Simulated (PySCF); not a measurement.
# CH8SSi2: NMR shifts at several levels of theory, part 2 of 2

PySCF 2.14.0. Atoms count from 0. The steps go on from the part before.

## Step 9: Shielding tensors: PBE0/aug-cc-pVDZ

What the job is given:

```
{"job": {"kind": "nmr", "xc": "PBE0", "basis": "aug-cc-pVDZ", "pop": true}, "charge": 0, "multiplicity": 1}
C     -2.192866     0.381343     0.316449
Si    -0.445079     0.447713     0.975567
S      0.862708     0.707044    -0.722092
Si     2.740770     0.864267     0.307396
H     -2.443572     1.318077    -0.203469
H     -2.309828    -0.451991    -0.392242
H     -2.906919     0.239006     1.142479
H     -0.085433    -0.809970     1.700484
H     -0.264378     1.589703     1.924706
H      3.022181    -0.366854     1.105873
H      2.753315     2.039816     1.229356
H      3.783202     1.034099    -0.743633
```

Level: GIAO PBE0/aug-cc-pVDZ NMR shielding, non-relativistic, gas phase.

The log of the run:

```text
coarse grid: 10920 points
cycle   1  E = -1019.6650426807  dE = -2.558e-02  |g| = 3.385e-01  |ddm| = 6.879e+00
cycle   2  E = -1019.6535383031  dE =  1.150e-02  |g| = 3.841e-01  |ddm| = 1.599e+00
cycle   3  E = -1019.6972914678  dE = -4.375e-02  |g| = 2.860e-02  |ddm| = 8.187e-01
cycle   4  E = -1019.6975803080  dE = -2.888e-04  |g| = 1.090e-02  |ddm| = 1.103e-01
cycle   5  E = -1019.6976223507  dE = -4.204e-05  |g| = 2.679e-03  |ddm| = 2.838e-02
cycle   6  E = -1019.6976246159  dE = -2.265e-06  |g| = 5.115e-04  |ddm| = 7.896e-03
final grid: 89784 points
cycle   7  E = -1019.7131252602  dE = -7.841e-06  |g| = 6.240e-03  |ddm| = 9.760e-02
cycle   8  E = -1019.7131197026  dE =  5.558e-06  |g| = 7.557e-03  |ddm| = 2.915e-02
cycle   9  E = -1019.7131363975  dE = -1.669e-05  |g| = 2.310e-04  |ddm| = 1.566e-02
cycle  10  E = -1019.7131364176  dE = -2.008e-08  |g| = 7.186e-05  |ddm| = 7.140e-04
cycle  11  E = -1019.7131364194  dE = -1.802e-09  |g| = 2.321e-05  |ddm| = 2.224e-04
cycle  12  E = -1019.7131364196  dE = -1.721e-10  |g| = 3.297e-06  |ddm| = 7.066e-05
converged SCF energy = -1019.7131364196

GIAO shielding tensors (ppm)
atom      isotropic    diamagn.    paramagn.     s11        s22        s33       span
  0 C      198.063     192.356       5.707    191.609    196.604    205.976     14.366
  1 Si     438.214     887.252    -449.038    397.614    429.163    487.866     90.252
  2 S      848.418    1056.404    -207.986    819.553    837.376    888.324     68.772
  3 Si     470.582     890.291    -419.709    432.490    453.638    525.619     93.129
  4 H       30.761      27.720       3.041     26.462     28.971     36.850     10.388
  5 H       30.765      25.483       5.282     26.449     29.003     36.843     10.394
  6 H       30.948      32.668      -1.720     26.648     27.427     38.770     12.123
  7 H       26.363      27.487      -1.124     22.478     24.925     31.685      9.207
  8 H       26.384      26.699      -0.315     22.532     25.054     31.566      9.034
  9 H       26.559      28.526      -1.967     22.824     24.466     32.389      9.565
 10 H       26.552      27.565      -1.013     22.805     24.471     32.379      9.574
 11 H       26.505      27.576      -1.070     22.743     24.237     32.536      9.794
```

Wall time 18 s (1 thread of Arm Neoverse V1, shared host); peak memory 0.89 GiB.

This run: δ C0 -2.9, Si1 -21.5, Si3 -53.9, S2 -291, H7 5.02, H9 4.86 ppm (means over like atoms).

## Step 10: Nuclear shieldings: PBE0/IGLO-III

The job, as its differences from that of step 9:

```diff
@@ -1,2 +1,2 @@
-{"job": {"kind": "nmr", "xc": "PBE0", "basis": "aug-cc-pVDZ", "pop": true}, "charge": 0, "multiplicity": 1}
+{"job": {"kind": "nmr", "xc": "PBE0", "basis": "IGLO-III", "pop": true}, "charge": 0, "multiplicity": 1}
 C     -2.192866     0.381343     0.316449
```

Level: GIAO PBE0/IGLO-III NMR shielding, non-relativistic, gas phase.

The log of the run:

```text
coarse grid: 10920 points
cycle   1  E = -1019.7122921846  dE = -1.380e-01  |g| = 4.071e-01  |ddm| = 2.439e+00
cycle   2  E = -1019.7019857355  dE =  1.031e-02  |g| = 4.138e-01  |ddm| = 5.843e-01
cycle   3  E = -1019.7450752195  dE = -4.309e-02  |g| = 6.155e-02  |ddm| = 3.489e-01
cycle   4  E = -1019.7459293741  dE = -8.542e-04  |g| = 1.385e-02  |ddm| = 5.383e-02
cycle   5  E = -1019.7459724705  dE = -4.310e-05  |g| = 4.527e-03  |ddm| = 1.428e-02
cycle   6  E = -1019.7459775577  dE = -5.087e-06  |g| = 1.070e-03  |ddm| = 4.022e-03
final grid: 89784 points
cycle   7  E = -1019.7564938493  dE = -5.795e-05  |g| = 8.027e-03  |ddm| = 3.290e-02
cycle   8  E = -1019.7564886423  dE =  5.207e-06  |g| = 8.517e-03  |ddm| = 1.193e-02
cycle   9  E = -1019.7565054270  dE = -1.678e-05  |g| = 7.382e-04  |ddm| = 6.904e-03
cycle  10  E = -1019.7565055707  dE = -1.436e-07  |g| = 1.606e-04  |ddm| = 6.865e-04
cycle  11  E = -1019.7565055765  dE = -5.823e-09  |g| = 7.346e-05  |ddm| = 1.778e-04
cycle  12  E = -1019.7565055779  dE = -1.439e-09  |g| = 6.230e-06  |ddm| = 5.872e-05
cycle  13  E = -1019.7565055779  dE = -1.046e-11  |g| = 1.448e-06  |ddm| = 7.580e-06
converged SCF energy = -1019.7565055779

GIAO shielding tensors (ppm)
atom      isotropic    diamagn.    paramagn.     s11        s22        s33       span
  0 C      186.665     250.122     -63.456    180.104    184.998    194.894     14.791
  1 Si     367.485     887.745    -520.260    327.074    356.711    418.669     91.595
  2 S      808.234    1063.169    -254.936    774.216    786.272    864.213     89.998
  3 Si     402.279     884.346    -482.066    360.551    387.165    459.121     98.570
  4 H       30.822      28.493       2.329     26.541     29.097     36.826     10.285
  5 H       30.830      29.618       1.212     26.534     29.138     36.819     10.285
  6 H       30.994      27.564       3.431     26.706     27.553     38.723     12.017
  7 H       26.340      30.824      -4.484     22.642     24.987     31.391      8.748
  8 H       26.354      30.019      -3.664     22.675     25.114     31.274      8.599
  9 H       26.519      28.903      -2.384     22.992     24.418     32.148      9.156
 10 H       26.516      28.317      -1.800     22.987     24.431     32.131      9.144
 11 H       26.539      28.118      -1.578     22.998     24.319     32.301      9.303
```

Wall time 27 s (1 thread of Arm Neoverse V1, shared host); peak memory 1.1 GiB.

In short: δ C0 -2.9, Si1 -22.1, Si3 -56.9, S2 -290, H7 5.03, H9 4.85 ppm (means over like atoms).

## Step 11: NMR shieldings: PBE0/pcSseg-0

The job, as its differences from that of step 10:

```diff
@@ -1,2 +1,2 @@
-{"job": {"kind": "nmr", "xc": "PBE0", "basis": "IGLO-III", "pop": true}, "charge": 0, "multiplicity": 1}
+{"job": {"kind": "nmr", "xc": "PBE0", "basis": "pcSseg-0", "pop": true}, "charge": 0, "multiplicity": 1}
 C     -2.192866     0.381343     0.316449
```

Level: GIAO PBE0/pcSseg-0 NMR shielding, non-relativistic, gas phase.

The log of the run:

```text
coarse grid: 10920 points
cycle   1  E = -1018.2894524272  dE = -8.585e-02  |g| = 3.579e-01  |ddm| = 3.220e+00
cycle   2  E = -1018.2771578334  dE =  1.229e-02  |g| = 4.167e-01  |ddm| = 1.283e+00
cycle   3  E = -1018.3313742453  dE = -5.422e-02  |g| = 3.070e-02  |ddm| = 7.311e-01
cycle   4  E = -1018.3316667060  dE = -2.925e-04  |g| = 8.623e-03  |ddm| = 7.494e-02
cycle   5  E = -1018.3316895398  dE = -2.283e-05  |g| = 3.026e-03  |ddm| = 2.047e-02
cycle   6  E = -1018.3316921649  dE = -2.625e-06  |g| = 2.800e-04  |ddm| = 4.230e-03
final grid: 89784 points
cycle   7  E = -1018.4339400484  dE = -6.772e-06  |g| = 4.759e-03  |ddm| = 2.013e-02
cycle   8  E = -1018.4339370823  dE =  2.966e-06  |g| = 5.648e-03  |ddm| = 1.552e-02
cycle   9  E = -1018.4339464032  dE = -9.321e-06  |g| = 1.004e-04  |ddm| = 8.859e-03
cycle  10  E = -1018.4339464076  dE = -4.355e-09  |g| = 3.497e-05  |ddm| = 3.328e-04
cycle  11  E = -1018.4339464080  dE = -4.384e-10  |g| = 1.547e-05  |ddm| = 8.994e-05
converged SCF energy = -1018.4339464080

GIAO shielding tensors (ppm)
atom      isotropic    diamagn.    paramagn.     s11        s22        s33       span
  0 C      197.413     258.515     -61.102    189.341    195.174    207.723     18.382
  1 Si     383.795     880.368    -496.574    325.454    360.201    465.729    140.276
  2 S      937.921    1058.522    -120.601    907.380    937.309    969.074     61.694
  3 Si     433.123     879.192    -446.069    363.971    411.400    523.996    160.025
  4 H       32.199      30.738       1.461     27.140     30.400     39.057     11.917
  5 H       32.199      30.774       1.425     27.156     30.392     39.049     11.893
  6 H       32.728      30.520       2.209     27.542     29.165     41.478     13.935
  7 H       28.029      29.328      -1.299     23.613     26.767     33.706     10.093
  8 H       28.064      29.806      -1.741     23.632     26.956     33.606      9.974
  9 H       28.467      28.383       0.083     24.271     26.554     34.575     10.304
 10 H       28.457      28.546      -0.089     24.254     26.592     34.524     10.270
 11 H       28.121      28.531      -0.410     23.783     25.556     35.024     11.241
```

It took 4.6 s on 1 thread of Arm Neoverse V1, shared host; peak memory 0.56 GiB.

In short: δ C0 -3.9, Si1 -35.3, Si3 -84.6, S2 -422, H7 4.79, H9 4.48 ppm (means over like atoms).

## Step 12: Comparing the runs: NMR shifts

Shifts (ppm), means over like atoms, with basis size and wall time:

```
               run    C0    H7    H9    H4    Si1    Si3    S2  functions   time
       PBE0/6-31G*  -2.6  4.90  4.72  0.45    0.8  -20.3  -309         84    7 s
PBE0/6-311+G(2d,p)  -2.6  5.14  4.96  0.51  -18.9  -52.5  -297        180   17 s
     PBE0/def2-SVP  -2.8  4.81  4.65  0.45  -21.5  -52.8  -297        108  8.2 s
    PBE0/def2-TZVP  -2.9  5.13  4.96  0.47  -20.6  -55.2  -312        190   19 s
      PBE0/cc-pVDZ  -2.3  4.80  4.62  0.50  -15.3  -44.3  -306        108  9.2 s
      PBE0/cc-pVTZ  -2.8  4.91  4.74  0.51  -18.3  -49.7  -302        244   29 s
  PBE0/aug-cc-pVDZ  -2.9  5.02  4.86  0.57  -21.5  -53.9  -291        176   18 s
     PBE0/IGLO-III  -2.9  5.03  4.85  0.49  -22.1  -56.9  -290        247   27 s
     PBE0/pcSseg-0  -3.9  4.79  4.48  0.46  -35.3  -84.6  -422         64  4.6 s
```

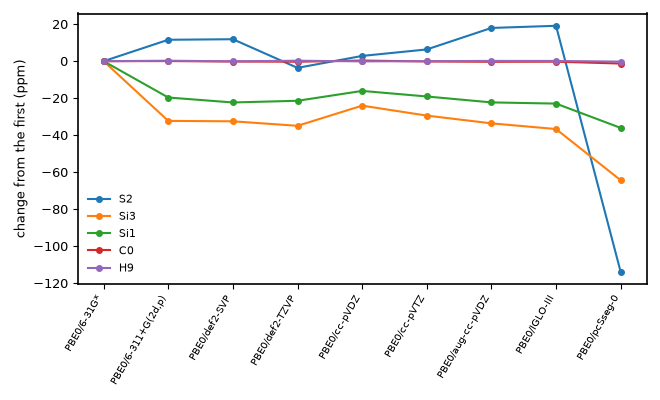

How five of the tabulated atoms move from run to run.

## Step 13: Outcome

This closing draws on all 2 parts.

| quantity | value |
| --- | --- |
| rotational constants (main isotopes) | 8.67, 1.57, 1.39 GHz |
| ¹³C shifts against TMS (PBE0/6-31G*) | -2.6 ppm |
| ¹H shifts against TMS (PBE0/6-31G*, means over atoms taken as alike) | 4.90, 4.72, 0.45 ppm |
| ²⁹Si shifts against TMS (PBE0/6-31G*) | 0.8, -20.3 ppm |
| ³³S shifts against CS2 (PBE0/6-31G*) | -309 ppm |
| range of the shift of S2 | -422 to -290 ppm |

Single values in the summary come from the first run of each kind that ended normally (PBE0/6-31G*), which need not be the best level. Over 4 steps the energy fell by 0.180 eV; of the close pairs, Si3–H11 changed most, 1.426 to 1.490 Å. No frequency check was run at this level, so the end point may be a saddle. At PBE0/6-31G*: The widest tensor belongs to Si3: span 91 ppm, with a paramagnetic part of -442 ppm. Across the 9 runs the shift of S2 moves most, between -422 (PBE0/pcSseg-0) and -290 ppm (PBE0/IGLO-III).
